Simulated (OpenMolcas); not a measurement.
**Run report: SbH2, single-point calculation (part 1 of 2)**

SbH2, multiplicity 2, SMILES [SbH2], computed with CCSD(T)/LANL2DZ, ROHF, in an applied electric field (OpenMolcas 26.06).

The atoms were displaced at random from an optimised geometry.

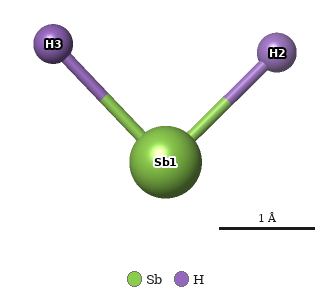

Fig. 1: The input geometry (ball-and-stick view, seen at a tilt; atoms are numbered from 1 in the order of the input). Sticks mark near contacts. Bond lengths as drawn: H–Sb 1.71 to 1.72 Å.

**Input file**
```
* H2Sb CCSD(T)

&gateway
 coord
 coord.xyz
 basis
 LANL2DZ
 group
 NoSym

&seward

&ffpt
 dipole
 Z 0.002

&scf
 uhf
 spin
 2
 prorbitals
 1 1

&rasscf
 fileorb
 $Project.UnaOrb
 spin
 2
 nactel
 1 0 0
 inactive
 3
 ras2
 1
 outorbitals
 Canonical
 orblisting
 Nothing

&motra
 jobiph
 frozen
 0

&ccsdt
 cct
 triples
 3
 iterations
 50
 extrapolation
 5 4
```

**File coord.xyz**
```
3

Sb     0.659299    -0.342768     0.305446
H      0.045731     1.247428     0.129091
H     -0.745799    -0.968823    -0.464015
```

Command:
```bash
export MOLCAS_MEM=1860
pymolcas calc.inp > calc.log
```

**Log**
```
--- Start Module: gateway ---

                                              &GATEWAY

                       available to each process: 1.9 GB of memory, 1 thread

++    Symmetry information:
      ---------------------

                    Character Table for C1

                             E
                    a        1  x, y, xy, Rz, z, xz, Ry, yz, Rx, I
--

++    Basis set information:
      ----------------------

      Basis set label: SB.LANL2DZ....ECP.....

      Electronic valence basis set:
      ------------------
      Associated Effective Charge   5.000000 au
      Associated Actual Charge     51.000000 au
      Nuclear Model: Point charge

      Shell  nPrim  nBasis  Cartesian Spherical Contaminant
         s       3       2        X
         p       3       2        X

      Pseudo Potential specification:
      =======================================

      Number of Core Electrons:  46

      Potential  nTerms
           H       6
         s-H       5
         p-H       5
         d-H       5

      Effective Core Potential specification:
      =======================================

      Basis set label: H.LANL2DZ.........

      Electronic valence basis set:
      ------------------
      Associated Effective Charge   1.000000 au
      Associated Actual Charge      1.000000 au
      Nuclear Model: Point charge

      Shell  nPrim  nBasis  Cartesian Spherical Contaminant
         s       4       2        X
--

++    Molecular structure info:
      -------------------------

                    ************************************************
                    **** Cartesian Coordinates / bohr, angstrom ****
                    ************************************************

     Center  Label                x              y              z                     x              y              z
        1      SB1              1.245895      -0.647738       0.577209              0.659299      -0.342768       0.305446
        2      H2               0.086419       2.357297       0.243947              0.045731       1.247428       0.129091
        3      H3              -1.409356      -1.830810      -0.876861             -0.745799      -0.968823      -0.464015

                    ***************************************
                    *    InterNuclear Distances / bohr    *
                    ***************************************

               1 SB1           2 H2            3 H3
    1 SB1      0.000000
    2 H2       3.238160        0.000000
    3 H3       3.250283        4.586262        0.000000

                    *******************************************
                    *    InterNuclear Distances / angstrom    *
                    *******************************************

               1 SB1           2 H2            3 H3
    1 SB1      0.000000
    2 H2       1.713561        0.000000
    3 H3       1.719975        2.426945        0.000000
--

            Nuclear Potential Energy              3.30045693 au

--- Stop Module: gateway /rc=_RC_ALL_IS_WELL_ ---

--- Start Module: seward ---

                                              &SEWARD

                       available to each process: 1.9 GB of memory, 1 thread

               SEWARD will generate:
                  Multipole Moment integrals up to order  2
                  Kinetic Energy integrals
                  Nuclear Attraction integrals (point charge)
                  One-Electron Hamiltonian integrals modified with ECP contributions
                  Velocity integrals
                  Pseudo Potential integrals
                  Orbital angular momentum around (  1.2146  -0.6328   0.5626 )
                  Velocity quadrupole around (  1.2146  -0.6328   0.5626 )
                  Two-Electron Repulsion integrals

                   Integrals are discarded if absolute value <: 1.00E-14
                   Integral cutoff threshold is set to       <: 1.00E-16

            Nuclear Potential Energy              3.30045693 au

      Basis set specifications :
      Symmetry species         a
      Basis functions           12

--- Stop Module: seward /rc=_RC_ALL_IS_WELL_ ---

--- Start Module: ffpt ---

                                               &FFPT

                       available to each process: 1.9 GB of memory, 1 thread

      Header of the ONEINT file:
      --------------------------

      Cartesian coordinates in angstrom:
      -----------------------------------------------------
      No.  Label        X            Y            Z
      -----------------------------------------------------
       1   SB1        0.65929900  -0.34276800   0.30544600
       2   H2         0.04573100   1.24742800   0.12909100
       3   H3        -0.74579900  -0.96882300  -0.46401500
      -----------------------------------------------------
      Nuclear repulsion energy =    3.30045693

      The following tasks will be executed:
      -------------------------------------

      FFPT    DIPO    COMP    COMP0   Z= 0.002000

--- Stop Module: ffpt /rc=_RC_ALL_IS_WELL_ ---

--- Start Module: scf ---

                                                &SCF

                       available to each process: 1.9 GB of memory, 1 thread

++    Input section:
      --------------

      Header of the integral files:

      Cartesian coordinates in angstrom:
      -----------------------------------------------------
      No.  Label        X            Y            Z
      -----------------------------------------------------
       1   SB1        0.65929900  -0.34276800   0.30544600
       2   H2         0.04573100   1.24742800   0.12909100
       3   H3        -0.74579900  -0.96882300  -0.46401500
      -----------------------------------------------------
      Nuclear repulsion energy =    3.29708743
--

++    Orbital specifications:
      -----------------------

      Symmetry species               1
                                     a
      Frozen orbitals                0
      Occupied orbitals alpha        4
      Occupied orbitals beta         3
      Secondary orbitals alpha       8
      Secondary orbitals beta        9
      Deleted orbitals               0
      Total number of orbitals      12
      Number of basis functions     12
--

      Molecular charge                           0.000

++    Optimization specifications:
      ----------------------------

      SCF Algorithm: Conventional USCF
      D(i)-D(i-1) density differences are used
      Number of density matrices in core                 5
      Maximum number of NDDO SCF iterations            400
      Maximum number of HF SCF iterations              400
      Threshold for SCF energy change             1.00E-09
      Threshold for density matrix                1.00E-04
      Threshold for Fock matrix                   1.50E-04
      Threshold for linear dependence             1.00E-09
      Threshold at which DIIS is turned on        1.50E-01
      Maximum depth in the DIIS procedure                5
      Maximum depth in the BFGS Hessian update          30
      Threshold at which QNR/C2DIIS is turned on  7.50E-02
      Threshold for Norm(delta) (QNR/C2DIIS)      1.00E-03
      All orbitals punched on: UHFORB
--

      Input vectors read from INPORB
      Orbital file label: *Guess orbitals

++ Convergence information
                               UHF SCF        iterations: Energy and convergence statistics

Iter     Tot. SCF        One-elec.       Two-elec.     Energy      Max Dij or  Max Fij      DNorm      TNorm      AccCon     Time
         Energy          Energy          Energy        Change      Delta Norm                                                in Sec.
   1    -5.674270283   -15.151185462     6.179827749   0.00E+00    2.55E-01*   1.58E+00*    2.37E+00   7.71E+00   None         0.
   2    -6.359199630   -15.884792459     6.228505399  -6.85E-01*   2.90E-02*   4.86E-02*    1.07E+00   7.73E+00   EDIIS        0.
   3    -6.361099131   -15.893243949     6.235057387  -1.90E-03*   1.40E-02*   4.53E-03*    1.25E-01   7.73E+00   c2DIIS       0.
   4    -6.361286222   -15.892728847     6.234355195  -1.87E-04*   1.43E-02*   2.50E-03*    4.27E-02   7.73E+00   QNRc2DIIS    0.
   5    -6.361345422   -15.892227810     6.233794957  -5.92E-05*   3.83E-02*   1.73E-03*    1.89E-02   7.73E+00   QNRc2DIIS    0.
   6    -6.361417869   -15.891071129     6.232565830  -7.24E-05*   1.20E-02*   1.16E-03*    4.48E-02   7.73E+00   QNRc2DIIS    0.
   7    -6.361425502   -15.891334435     6.232821503  -7.63E-06*   5.03E-04    6.77E-05     2.15E-02   7.73E+00   QNRc2DIIS    0.
   8    -6.361425546   -15.891299051     6.232786075  -4.40E-08*   5.62E-04    3.33E-05     8.97E-04   7.73E+00   QNRc2DIIS    0.
   9    -6.361425565   -15.891281701     6.232768706  -1.91E-08*   1.06E-04    1.04E-05     8.14E-04   7.73E+00   QNRc2DIIS    0.
  10    -6.361425566   -15.891276764     6.232763767  -8.40E-10    1.66E-04    7.09E-06     1.34E-04   7.73E+00   QNRc2DIIS    0.

       Convergence after  10 Iterations
--

 *****************************************************************************************************************************
 *                                             SCF/KS-DFT Program, Final results                                             *
 *                                                       Final Results                                                       *
 *****************************************************************************************************************************

::    Total SCF energy                                 -6.3614255658
      One-electron energy                             -15.8912767636
      Two-electron energy                               6.2327637673
      Nuclear repulsion energy                          3.2970874305
      Kinetic energy (interpolated)                     2.6762407363
      Virial theorem                                    2.3770004991
      Total spin, S(S+1)                                0.7604981949
      Total spin, S                                     0.5052353928
      Max non-diagonal density matrix element           0.0001373571
      Max non-diagonal Fock matrix element              0.0000187306

      All orbitals with orbital energies smaller than  E(LUMO)+0.5 are printed

++    Molecular orbitals:
      -------------------

      Title: UHF orbitals (alpha)

      Molecular orbitals for symmetry species 1: a

          Orbital            1         2         3         4         5         6         7         8         9
          Energy           -0.7475   -0.4573   -0.3865   -0.3235    0.1099    0.1774    0.4063    0.4087    0.4134
          Occ. No.          1.0000    1.0000    1.0000    1.0000    0.0000    0.0000    0.0000    0.0000    0.0000

--

      All orbitals with orbital energies smaller than  E(LUMO)+0.5 are printed

++    Molecular orbitals:
      -------------------

      Title: UHF orbitals (beta)

      Molecular orbitals for symmetry species 1: a

          Orbital            1         2         3         4         5         6         7         8         9
          Energy           -0.6854   -0.4616   -0.3640    0.0124    0.1190    0.1971    0.4213    0.4239    0.4620
          Occ. No.          1.0000    1.0000    1.0000    0.0000    0.0000    0.0000    0.0000    0.0000    0.0000

--

++    Molecular charges:
      ------------------

      Mulliken charges per centre and basis function type
      ---------------------------------------------------

                            SB1                     H2                      H3
                     alpha        beta       alpha        beta       alpha        beta
      1s           0.0000      0.0000      0.2077      0.2388      0.2061      0.2379
      5s           0.2535      0.2406      0.0000      0.0000      0.0000      0.0000
      5px          0.3760      0.2386      0.0000      0.0000      0.0000      0.0000
      5pz          0.4704      0.0635      0.0000      0.0000      0.0000      0.0000
      5py          0.2930      0.2410      0.0000      0.0000      0.0000      0.0000
      *s           0.6983      0.6432      0.3295      0.3911      0.3272      0.3901
      *px          0.2751      0.1690      0.0000      0.0000      0.0000      0.0000
      *pz          0.4302      0.0431      0.0000      0.0000      0.0000      0.0000
      *py          0.1330      0.1031      0.0000      0.0000      0.0000      0.0000
      Total        2.9295      1.7420      0.5372      0.6299      0.5333      0.6280
      Total              4.6716                  1.1671                  1.1613

      Charge            0.3284                 -0.1671                 -0.1613

      Total electronic charge=    7.000000

      Total            charge=   -0.000000
--

++    Molecular orbitals:
      -------------------

      Title: Natural orbitals

      Molecular orbitals for symmetry species 1: a

          Orbital            1         2         3         4         5         6         7         8         9        10
          Energy           -0.3773   -0.5726   -0.5992   -0.1504    0.1958    0.1935    0.6009    0.4293    0.4354    0.9419
          Occ. No.          1.9998    1.9977    1.9976    1.0000    0.0024    0.0023    0.0002    0.0000    0.0000    0.0000

          Orbital           11        12
          Energy            1.1462   10.5293
          Occ. No.          0.0000    0.0000

--

++    Molecular properties:
      ---------------------

      Charge (e):
                      =   -0.0000
      Dipole Moment (debye):
      Origin of the operator (angstrom)=    0.6427   -0.3349    0.2977
                   X=  1.1154E-01               Y= -6.5601E-02               Z= -2.6312E-02           Total=  1.3205E-01
      Quadrupole Moment (debye*angstrom):
      Origin of the operator (angstrom)=    0.6427   -0.3349    0.2977
                  XX= -2.1160E+01              XY=  7.4722E-01              XZ= -8.5566E-01              YY= -2.0092E+01
                  YZ=  3.3850E-01              ZZ= -1.9840E+01
      In traceless form (debye*angstrom)
                  XX= -1.1941E+00              XY=  1.1208E+00              XZ= -1.2835E+00              YY=  4.0874E-01
                  YZ=  5.0776E-01              ZZ=  7.8534E-01
--

--- Stop Module: scf /rc=_RC_ALL_IS_WELL_ ---

--- Start Module: rasscf ---

                                              &RASSCF

                       available to each process: 1.9 GB of memory, 1 thread

      Header of the ONEINT file:
      --------------------------

      OrdInt status: non-squared

      Cartesian coordinates in angstrom:
      -----------------------------------------------------
      No.  Label        X            Y            Z
      -----------------------------------------------------
       1   SB1        0.65929900  -0.34276800   0.30544600
       2   H2         0.04573100   1.24742800   0.12909100
       3   H3        -0.74579900  -0.96882300  -0.46401500
      -----------------------------------------------------
      Nuclear repulsion energy =    3.29708743

++    Wave function specifications:
      -----------------------------
```

The OpenMolcas run behind this (3 atoms in its input) took 2.5 s of wall time on one thread of Arm Neoverse V2. The host was shared, so the time is rough.
